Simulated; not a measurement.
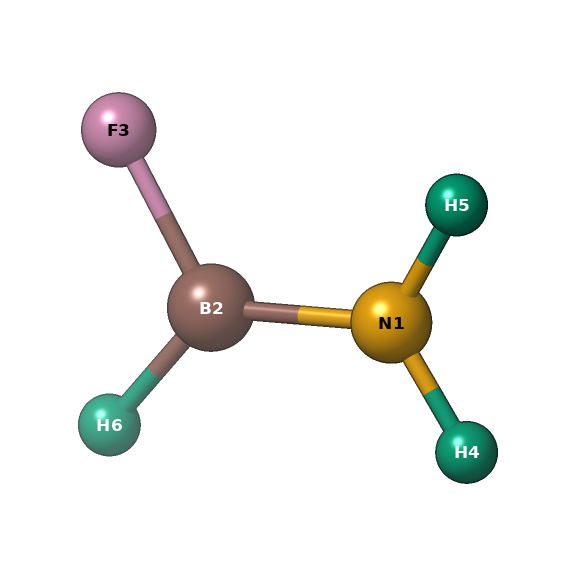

Source: calculation with the program.

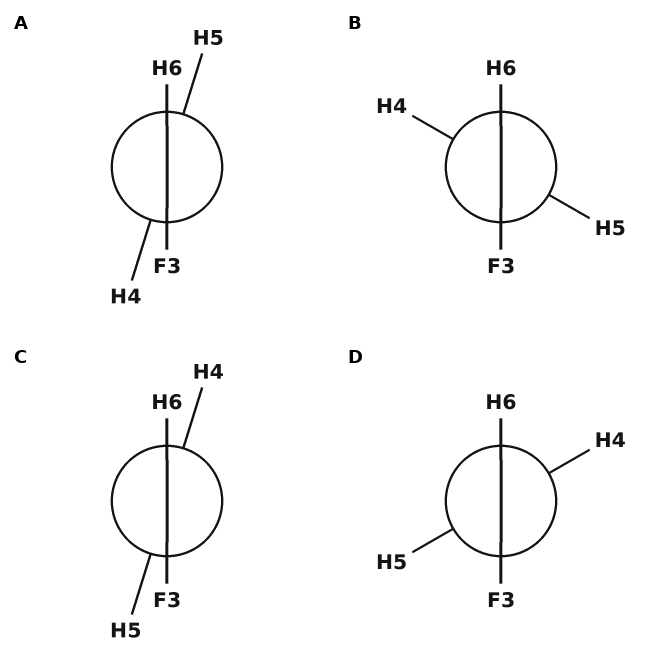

Distant atoms are faded towards the background colour. Bonds that would overlap in a projection are set slightly apart. Geometry: moved along internal coordinates away from the minimum.

**Which Newman projection shows the view along B2–N1, with B2 in front?**

C. The torsion angle F3–B2–N1–H4 is 180°, antiperiplanar (anti).

Run time: the run behind this (6 atoms in its input) took 1.9 s of wall time on 2 threads (processor not recorded). The program was a development build.
